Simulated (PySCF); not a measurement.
# C3H3ClO2: what the fields show

```yaml
atoms:
  - { symbol: O, position_ang: [0.7126, -1.6188, -1.4187] }
  - { symbol: C, position_ang: [0.9246, -0.8132, -0.5609] }
  - { symbol: C, position_ang: [0.1817, 0.4717, -0.3800] }
  - { symbol: Cl, position_ang: [0.7690, 1.7015, -1.4543] }
  - { symbol: C, position_ang: [-0.7968, 0.7218, 0.4859] }
  - { symbol: O, position_ang: [-1.3315, -0.1623, 1.3485] }
  - { symbol: H, position_ang: [1.7460, -0.9539, 0.1739] }
  - { symbol: H, position_ang: [-1.2636, 1.6931, 0.5601] }
  - { symbol: H, position_ang: [-0.9420, -1.0398, 1.2453] }
```

Geometry: GFN2-xTB.

Computed with BHandHLYP/pcSseg-1, SCF density, gas phase, non-relativistic (PySCF 2.14.0).

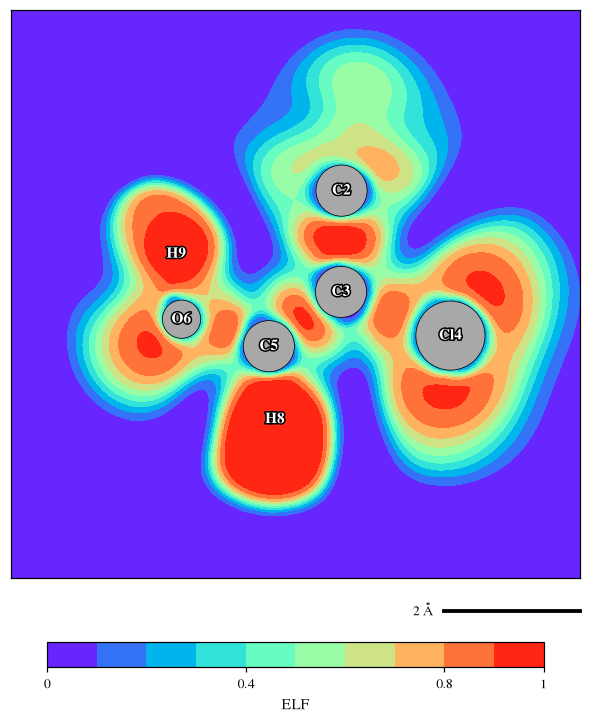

Figure 1. ELF on the plane of atoms C5, O6 and H9. Grey discs cover the atomic cores.

### Read the bonding off the picture.

- Atoms in the plane: C, Cl, O and H.
- C–C (1.33 Å): the ELF peaks at about 0.95 between the atoms; a multiple bond.
- C–Cl (1.74 Å): the ELF peaks at about 0.90 between the atoms (a shared electron pair).
- O–H (0.97 Å): the ELF climbs to about 1 towards the hydrogen, as it does in any bond to H: a covalent bond by its length.
- C–O (1.35 Å): the ELF peaks at about 0.90 between the atoms; a polar covalent bond.
- C–C (1.50 Å): the ELF peaks at about 0.95 between the atoms, as expected for a shared electron pair.
- The ELF also peaks beside Cl4 and O6, away from the bonds: lone-pair regions.

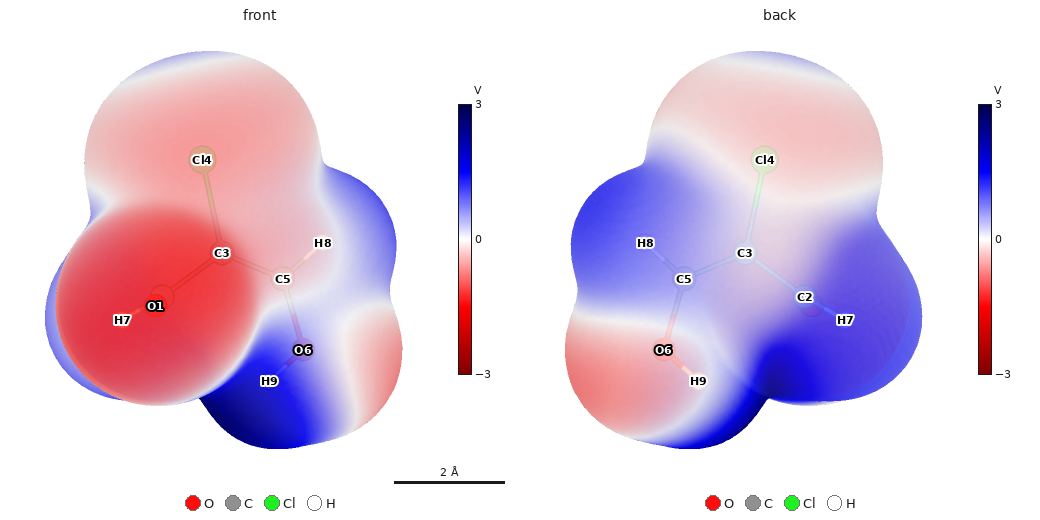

Figure 2. The electrostatic potential painted on the density surface at 0.001 e/bohr³, seen from the front and from behind; red is negative and blue positive.

### Describe the electrostatic potential map.

The most negative region (about −1.3 V) lies over O1, the most positive (about +2.6 V) over H9. Cl4 shows a σ-hole: about +0.4 V at the tip opposite its bond, against about −0.3 V on its flanks. O1 is a likely acceptor of a hydrogen bond.

### How polar is the molecule by this calculation?

Its dipole moment is 2.36 D.

Run time: the BHandHLYP/pcSseg-1 NMR shielding run behind this (9 atoms in its input) needed 7.4 s (wall time) on one thread of Intel Xeon 6975P-C, with a peak memory of 0.64 GiB. The host was shared with other jobs.
